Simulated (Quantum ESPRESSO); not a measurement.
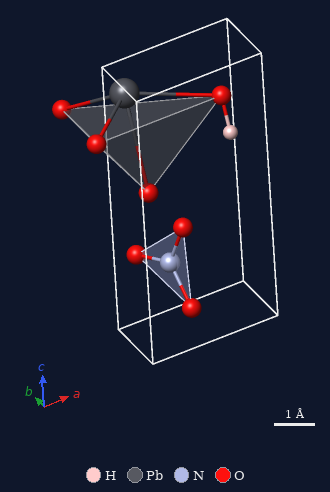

The structure (polyhedral view of the cell of the calculation, seen slightly off an axis; polyhedra are completed across the faces of the cell). An atom can appear more than once, as a periodic image.

**Density-of-states run, with input and output: PbHNO₄**

- system: PbHNO₄ (P1, 7 atoms in the cell)
- method: Kohn-Sham DFT of a periodic cell, PBE, PseudoDojo 0.4.1 SR PBE standard, no spin polarisation (Quantum ESPRESSO 7.5)

The structure was built on a prototype by a generator; it need not be a known phase.

Input file:
```
&CONTROL
  calculation = 'scf'
  prefix = 'pwscf'
  outdir = './tmp'
  pseudo_dir = './pseudo'
  tprnfor = .true.
  tstress = .true.
  disk_io = 'low'
/
&SYSTEM
  ibrav = 0
  celldm(1) = 8
  nat = 7
  ntyp = 4
  ecutwfc = 84
  nbnd = 31
  occupations = 'smearing'
  smearing = 'fd'
  degauss = 0.00367493
/
&ELECTRONS
  conv_thr = 1.4d-09
  electron_maxstep = 120
  mixing_beta = 0.5
/
ATOMIC_SPECIES
H      1.0080 H.upf
Pb   207.2000 Pb.upf
N     14.0070 N.upf
O     15.9990 O.upf
CELL_PARAMETERS alat
  0.9930676135944   0.0000000000000   0.0000000000000
  0.4775621375848   0.9069551562529   0.0000000000000
  0.4835006019314   0.3021199641745   1.4837468126418
ATOMIC_POSITIONS crystal
H      0.8914500000    0.6820200000    0.6279600000
Pb     0.1442600000    0.9287200000    0.8835200000
N      0.2567000000    0.2886100000    0.3017100000
O      0.8310800000    0.6505600000    0.7840500000
O      0.3869400000    0.2238000000    0.1129500000
O      0.3110400000    0.0357600000    0.4585600000
O      0.0772600000    0.6063300000    0.3227500000
K_POINTS automatic
7 7 5 0 0 0
```

File nscf.in:
```
&CONTROL
  calculation = 'nscf'
  prefix = 'pwscf'
  outdir = './tmp'
  pseudo_dir = './pseudo'
  disk_io = 'low'
/
&SYSTEM
  ibrav = 0
  celldm(1) = 8
  nat = 7
  ntyp = 4
  ecutwfc = 84
  nbnd = 31
  occupations = 'tetrahedra_opt'
/
&ELECTRONS
  conv_thr = 1d-08
  electron_maxstep = 120
  mixing_beta = 0.5
  startingwfc = 'random'
/
ATOMIC_SPECIES
H      1.0080 H.upf
Pb   207.2000 Pb.upf
N     14.0070 N.upf
O     15.9990 O.upf
CELL_PARAMETERS alat
  0.9930676135944   0.0000000000000   0.0000000000000
  0.4775621375848   0.9069551562529   0.0000000000000
  0.4835006019314   0.3021199641745   1.4837468126418
ATOMIC_POSITIONS crystal
H      0.8914500000    0.6820200000    0.6279600000
Pb     0.1442600000    0.9287200000    0.8835200000
N      0.2567000000    0.2886100000    0.3017100000
O      0.8310800000    0.6505600000    0.7840500000
O      0.3869400000    0.2238000000    0.1129500000
O      0.3110400000    0.0357600000    0.4585600000
O      0.0772600000    0.6063300000    0.3227500000
K_POINTS automatic
11 11 8 0 0 0
```

File dos.in:
```
&DOS
  prefix = 'pwscf'
  outdir = './tmp'
  fildos = 'dos.dat'
  Emin = -9
  Emax = 16
  DeltaE = 0.05
/
```

Machine: 4 threads of Arm Neoverse V2, 24 GiB of memory available, shared host.

Launch command:
```bash
OMP_NUM_THREADS=1 mpirun -n 4 pw.x -nk 4 -in pw.in > pw.out
OMP_NUM_THREADS=1 mpirun -n 4 pw.x -nk 4 -in nscf.in > nscf.out
OMP_NUM_THREADS=1 mpirun -n 1 dos.x -in dos.in > dos.out
```

The program's output:
```
This program is part of the open-source Quantum ESPRESSO suite
     for quantum simulation of materials; please cite
         "P. Giannozzi et al., J. Phys.:Condens. Matter 21 395502 (2009);
         "P. Giannozzi et al., J. Phys.:Condens. Matter 29 465901 (2017);
         "P. Giannozzi et al., J. Chem. Phys. 152 154105 (2020);
          URL
     in publications or presentations arising from this work. More details at

     K-points division:     npool     =       4
     Subspace diagonalization in iterative solution of the eigenvalue problem:
     a serial algorithm will be used

     G-vector sticks info
     --------------------
     sticks:   dense  smooth     PW     G-vecs:    dense   smooth      PW
     Sum        1545    1545    445                71171    71171   11003

     Using Slab Decomposition

     bravais-lattice index     =            0
     lattice parameter (alat)  =       8.0000  a.u.
     unit-cell volume          =     684.2178 (a.u.)^3
     number of atoms/cell      =            7
     number of atomic types    =            4
     number of electrons       =        44.00
     number of Kohn-Sham states=           31
     kinetic-energy cutoff     =      84.0000  Ry
     charge density cutoff     =     336.0000  Ry
     scf convergence threshold =      1.4E-09
     mixing beta               =       0.5000
     number of iterations used =            8  plain     mixing
     Exchange-correlation= PBE
                           (   1   4   3   4   0   0   0)

     celldm(1)=   8.000000  celldm(2)=   0.000000  celldm(3)=   0.000000
     celldm(4)=   0.000000  celldm(5)=   0.000000  celldm(6)=   0.000000

     crystal axes: (cart. coord. in units of alat)
               a(1) = (   0.993068   0.000000   0.000000 )
               a(2) = (   0.477562   0.906955   0.000000 )
               a(3) = (   0.483501   0.302120   1.483747 )

     reciprocal axes: (cart. coord. in units 2 pi/alat)
               b(1) = (  1.006981 -0.530231 -0.220174 )
               b(2) = (  0.000000  1.102590 -0.224509 )
               b(3) = (  0.000000  0.000000  0.673969 )

     PseudoPot. # 1 for H  read from file:
     H.upf
     Pseudo is Norm-conserving, Zval =  1.0
     Generated using ONCVPSP code by D. R. Hamann
     Using radial grid of 1166 points,  3 beta functions with:
                l(1) =   0
                l(2) =   0
                l(3) =   1

     PseudoPot. # 2 for Pb read from file:
     Pb.upf
     Pseudo is Norm-conserving + core correction, Zval = 14.0
     Generated using ONCVPSP code by D. R. Hamann
     Using radial grid of 1678 points,  6 beta functions with:
                l(1) =   0
                l(2) =   0
                l(3) =   1
                l(4) =   1
                l(5) =   2
                l(6) =   2

     PseudoPot. # 3 for N  read from file:
     N.upf
     Pseudo is Norm-conserving + core correction, Zval =  5.0
     Generated using ONCVPSP code by D. R. Hamann
     Using radial grid of 1058 points,  4 beta functions with:
                l(1) =   0
                l(2) =   0
                l(3) =   1
                l(4) =   1

     PseudoPot. # 4 for O  read from file:
     O.upf
     Pseudo is Norm-conserving + core correction, Zval =  6.0
     Generated using ONCVPSP code by D. R. Hamann
     Using radial grid of  936 points,  5 beta functions with:
                l(1) =   0
                l(2) =   0
                l(3) =   1
                l(4) =   1
                l(5) =   2

     atomic species   valence    mass     pseudopotential
     H                 1.00     1.00800     H ( 1.00)
     Pb               14.00   207.20000     Pb( 1.00)
     N                 5.00    14.00700     N ( 1.00)
     O                 6.00    15.99900     O ( 1.00)

     No symmetry found

   Cartesian axes

     site n.     atom                  positions (alat units)
         1        H      tau(   1) = (   1.5145961   0.8082808   0.9317336  )
         2        Pb     tau(   2) = (   1.0139639   1.1092364   1.3109200  )
         3        N      tau(   3) = (   0.5386266   0.3529089   0.4476613  )
         4        O      tau(   4) = (   1.5150901   0.8269059   1.1633317  )
         5        O      tau(   5) = (   0.5457474   0.2371010   0.1675892  )
         6        O      tau(   6) = (   0.5476754   0.1709728   0.6803869  )
         7        O      tau(   7) = (   0.5223345   0.6474233   0.4788793  )

     number of k points=   123  Fermi-Dirac smearing, width (Ry)=  0.0037

     Number of k-points >= 100: set verbosity='high' to print them.

     Dense  grid:    71171 G-vectors     FFT dimensions: (  48,  48,  75)

     Initial potential from superposition of free atoms

     starting charge      43.9978, renormalised to      44.0000
     Starting wfcs are   30 randomized atomic wfcs +    1 random wfcs

     Self-consistent Calculation

     iteration #  1     ecut=    84.00 Ry     beta= 0.50
     Davidson diagonalization with overlap
     ethr =  1.00E-02,  avg # of iterations =  6.0

     total energy              =    -294.29557242 Ry
     estimated scf accuracy    <       1.28288770 Ry

     iteration #  2     ecut=    84.00 Ry     beta= 0.50
     Davidson diagonalization with overlap
     ethr =  2.92E-03,  avg # of iterations =  2.0

     total energy              =    -294.60006829 Ry
     estimated scf accuracy    <       0.58449190 Ry

     iteration #  3     ecut=    84.00 Ry     beta= 0.50
     Davidson diagonalization with overlap
     ethr =  1.33E-03,  avg # of iterations =  2.0

     total energy              =    -294.71446772 Ry
     estimated scf accuracy    <       0.04763968 Ry

     iteration #  4     ecut=    84.00 Ry     beta= 0.50
     Davidson diagonalization with overlap
     ethr =  1.08E-04,  avg # of iterations =  4.1

     total energy              =    -294.72127785 Ry
     estimated scf accuracy    <       0.00749620 Ry

     iteration #  5     ecut=    84.00 Ry     beta= 0.50
     Davidson diagonalization with overlap
     ethr =  1.70E-05,  avg # of iterations =  5.0

     total energy              =    -294.72184524 Ry
     estimated scf accuracy    <       0.00199149 Ry

     iteration #  6     ecut=    84.00 Ry     beta= 0.50
     Davidson diagonalization with overlap
     ethr =  4.53E-06,  avg # of iterations =  3.2

     total energy              =    -294.72225774 Ry
     estimated scf accuracy    <       0.00040217 Ry

     iteration #  7     ecut=    84.00 Ry     beta= 0.50
     Davidson diagonalization with overlap
     ethr =  9.14E-07,  avg # of iterations =  2.1

     total energy              =    -294.72231373 Ry
     estimated scf accuracy    <       0.00001804 Ry

     iteration #  8     ecut=    84.00 Ry     beta= 0.50
     Davidson diagonalization with overlap
     ethr =  4.10E-08,  avg # of iterations =  2.0

     total energy              =    -294.72231825 Ry
     estimated scf accuracy    <       0.00000631 Ry

     iteration #  9     ecut=    84.00 Ry     beta= 0.50
     Davidson diagonalization with overlap
     ethr =  1.43E-08,  avg # of iterations =  2.0

     total energy              =    -294.72231907 Ry
     estimated scf accuracy    <       0.00000135 Ry

     iteration # 10     ecut=    84.00 Ry     beta= 0.50
     Davidson diagonalization with overlap
     ethr =  3.06E-09,  avg # of iterations =  2.0

     total energy              =    -294.72231935 Ry
     estimated scf accuracy    <       0.00000007 Ry

     iteration # 11     ecut=    84.00 Ry     beta= 0.50
     Davidson diagonalization with overlap
     ethr =  1.60E-10,  avg # of iterations =  3.1

     total energy              =    -294.72231937 Ry
     estimated scf accuracy    <          5.0E-09 Ry

     iteration # 12     ecut=    84.00 Ry     beta= 0.50
     Davidson diagonalization with overlap
     ethr =  1.14E-11,  avg # of iterations =  3.1

     End of self-consistent calculation

     Number of k-points >= 100: set verbosity='high' to print the bands.

     the Fermi energy is     5.0390 ev

!    total energy              =    -294.72231937 Ry
     estimated scf accuracy    <          5.5E-10 Ry
     smearing contrib. (-TS)   =      -0.00000000 Ry
     internal energy E=F+TS    =    -294.72231937 Ry

     The total energy is F=E-TS. E is the sum of the following terms:
     one-electron contribution =    -135.25285122 Ry
     hartree contribution      =      90.75855379 Ry
     xc contribution           =     -79.92882176 Ry
     ewald contribution        =    -170.29920018 Ry

     convergence has been achieved in  12 iterations

     Forces acting on atoms (cartesian axes, Ry/au):

     atom    1 type  1   force =    -0.00000167    0.00046414    0.00633405
     atom    2 type  2   force =     0.00011855    0.00063879    0.00048481
     atom    3 type  3   force =    -0.00004702   -0.00056453    0.00028245
     atom    4 type  4   force =    -0.00012619   -0.00103803   -0.00679590
     atom    5 type  4   force =     0.00003868   -0.00027024   -0.00112983
     atom    6 type  4   force =     0.00005043   -0.00039998    0.00067305
     atom    7 type  4   force =    -0.00003278    0.00116984    0.00015137

     Total force =     0.009593     Total SCF correction =     0.000027

     Computing stress (Cartesian axis) and pressure

          total   stress  (Ry/bohr**3)                   (kbar)     P=       -0.92
  -0.00000087   0.00000243   0.00000077           -0.13        0.36        0.11
   0.00000243  -0.00000129  -0.00000154            0.36       -0.19       -0.23
   0.00000077  -0.00000154  -0.00001653            0.11       -0.23       -2.43

=------------------------------------------------------------------------------=
   JOB DONE.
=------------------------------------------------------------------------------=
```

File nscf.out:
```
This program is part of the open-source Quantum ESPRESSO suite
     for quantum simulation of materials; please cite
         "P. Giannozzi et al., J. Phys.:Condens. Matter 21 395502 (2009);
         "P. Giannozzi et al., J. Phys.:Condens. Matter 29 465901 (2017);
         "P. Giannozzi et al., J. Chem. Phys. 152 154105 (2020);
          URL
     in publications or presentations arising from this work. More details at

     Atomic positions and unit cell read from directory:
     ./tmp/pwscf.save/

     [opt_tetra]  Optimized tetrahedron method is used.

     K-points division:     npool     =       4
     Subspace diagonalization in iterative solution of the eigenvalue problem:
     a serial algorithm will be used

     G-vector sticks info
     --------------------
     sticks:   dense  smooth     PW     G-vecs:    dense   smooth      PW
     Sum        1545    1545    449                71171    71171   11205

     Using Slab Decomposition

     bravais-lattice index     =            0
     lattice parameter (alat)  =       8.0000  a.u.
     unit-cell volume          =     684.2178 (a.u.)^3
     number of atoms/cell      =            7
     number of atomic types    =            4
     number of electrons       =        44.00
     number of Kohn-Sham states=           31
     kinetic-energy cutoff     =      84.0000  Ry
     charge density cutoff     =     336.0000  Ry
     Exchange-correlation= PBE
                           (   1   4   3   4   0   0   0)

     celldm(1)=   8.000000  celldm(2)=   0.000000  celldm(3)=   0.000000
     celldm(4)=   0.000000  celldm(5)=   0.000000  celldm(6)=   0.000000

     crystal axes: (cart. coord. in units of alat)
               a(1) = (   0.993068   0.000000   0.000000 )
               a(2) = (   0.477562   0.906955   0.000000 )
               a(3) = (   0.483501   0.302120   1.483747 )

     reciprocal axes: (cart. coord. in units 2 pi/alat)
               b(1) = (  1.006981 -0.530231 -0.220174 )
               b(2) = (  0.000000  1.102590 -0.224509 )
               b(3) = (  0.000000  0.000000  0.673969 )

     PseudoPot. # 1 for H  read from file:
     H.upf
     Pseudo is Norm-conserving, Zval =  1.0
     Generated using ONCVPSP code by D. R. Hamann
     Using radial grid of 1166 points,  3 beta functions with:
                l(1) =   0
                l(2) =   0
                l(3) =   1

     PseudoPot. # 2 for Pb read from file:
     Pb.upf
     Pseudo is Norm-conserving + core correction, Zval = 14.0
     Generated using ONCVPSP code by D. R. Hamann
     Using radial grid of 1678 points,  6 beta functions with:
                l(1) =   0
                l(2) =   0
                l(3) =   1
                l(4) =   1
                l(5) =   2
                l(6) =   2

     PseudoPot. # 3 for N  read from file:
     N.upf
     Pseudo is Norm-conserving + core correction, Zval =  5.0
     Generated using ONCVPSP code by D. R. Hamann
     Using radial grid of 1058 points,  4 beta functions with:
                l(1) =   0
                l(2) =   0
                l(3) =   1
                l(4) =   1

     PseudoPot. # 4 for O  read from file:
     O.upf
     Pseudo is Norm-conserving + core correction, Zval =  6.0
     Generated using ONCVPSP code by D. R. Hamann
     Using radial grid of  936 points,  5 beta functions with:
                l(1) =   0
                l(2) =   0
                l(3) =   1
                l(4) =   1
                l(5) =   2

     atomic species   valence    mass     pseudopotential
     H                 1.00     1.00800     H ( 1.00)
     Pb               14.00   207.20000     Pb( 1.00)
     N                 5.00    14.00700     N ( 1.00)
     O                 6.00    15.99900     O ( 1.00)

     No symmetry found

   Cartesian axes

     site n.     atom                  positions (alat units)
         1        H      tau(   1) = (   1.5145961   0.8082808   0.9317336  )
         2        Pb     tau(   2) = (   1.0139639   1.1092364   1.3109200  )
         3        N      tau(   3) = (   0.5386266   0.3529089   0.4476613  )
         4        O      tau(   4) = (   1.5150901   0.8269059   1.1633317  )
         5        O      tau(   5) = (   0.5457474   0.2371010   0.1675892  )
         6        O      tau(   6) = (   0.5476754   0.1709728   0.6803869  )
         7        O      tau(   7) = (   0.5223345   0.6474233   0.4788793  )

     number of k points=   485 (tetrahedron method)

     Number of k-points >= 100: set verbosity='high' to print them.

     Dense  grid:    71171 G-vectors     FFT dimensions: (  48,  48,  75)

     The potential is recalculated from file :
     ./tmp/pwscf.save/charge-density

     Starting wfcs are random

     Band Structure Calculation
     Davidson diagonalization with overlap

     ethr =  2.27E-11,  avg # of iterations = 66.1

     End of band structure calculation

     Number of k-points >= 100: set verbosity='high' to print the bands.

     the Fermi energy is     6.0144 ev
     (compare with:     5.0390 eV, computed in scf)

=------------------------------------------------------------------------------=
   JOB DONE.
=------------------------------------------------------------------------------=
```

File dos.out:
```
This program is part of the open-source Quantum ESPRESSO suite
     for quantum simulation of materials; please cite
         "P. Giannozzi et al., J. Phys.:Condens. Matter 21 395502 (2009);
         "P. Giannozzi et al., J. Phys.:Condens. Matter 29 465901 (2017);
         "P. Giannozzi et al., J. Chem. Phys. 152 154105 (2020);
          URL
     in publications or presentations arising from this work. More details at

     ./tmp/pwscf.save/

     IMPORTANT: XC functional enforced from input :
     Exchange-correlation= PBE
                           (   1   4   3   4   0   0   0)
     Any further DFT definition will be discarded
     Please, verify this is what you really want

     G-vector sticks info
     --------------------
     sticks:   dense  smooth     PW     G-vecs:    dense   smooth      PW
     Sum        1545    1545    449                71171    71171   11205

     Using Slab Decomposition

     Optimized tetrahedron method used

     [opt_tetra]  Optimized tetrahedron method is used.

=------------------------------------------------------------------------------=
   JOB DONE.
=------------------------------------------------------------------------------=
```

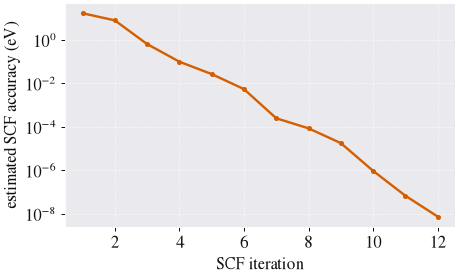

Convergence of the self-consistent field: estimated SCF accuracy against the iteration. The field takes 12 iterations in all.

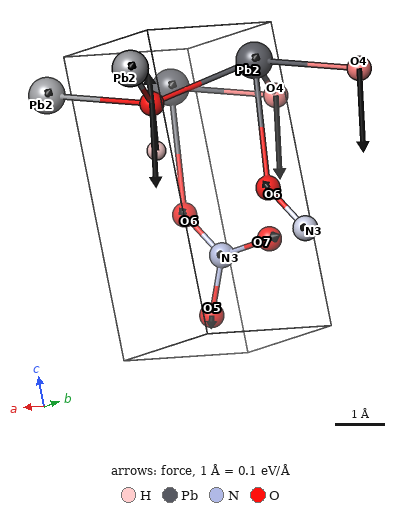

Forces on the atoms as black arrows (ball-and-stick view of the cell of the calculation, seen at an oblique angle; neighbours outside the cell are drawn fainter; atoms are numbered from 1 in the order of the input). The largest act on O4 (0.18 eV/Å); H1 (0.16 eV/Å). The geometry is not a stationary point of this energy.

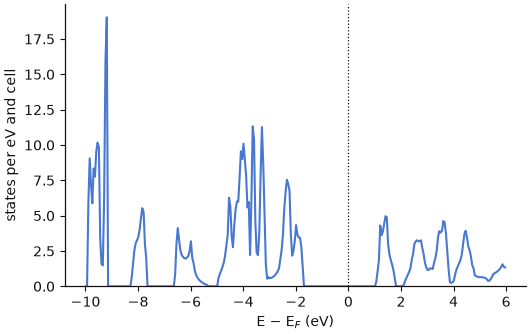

Density of states from the levels on the mesh of the run, whose fine structure reflects that mesh, with energies from the Fermi level of the run. At the top of the window the curve may fall because the computed bands end.

Summary:

- outcome: converged
- space group (tolerance 0.01 Å): P1 (1)
- electrons treated: 44
- free energy: −4009.9014 eV
- Fermi energy: 5.039 eV
- gap on the k-point mesh: 2.79 eV
- pressure: −0.09 GPa
- largest force (length of the vector): 0.177 eV/Å
- wall time: 14 min (CPU time 56 min)
- peak memory: 2.4 GiB

Notes:

Spin–orbit coupling is left out, which matters for Pb.
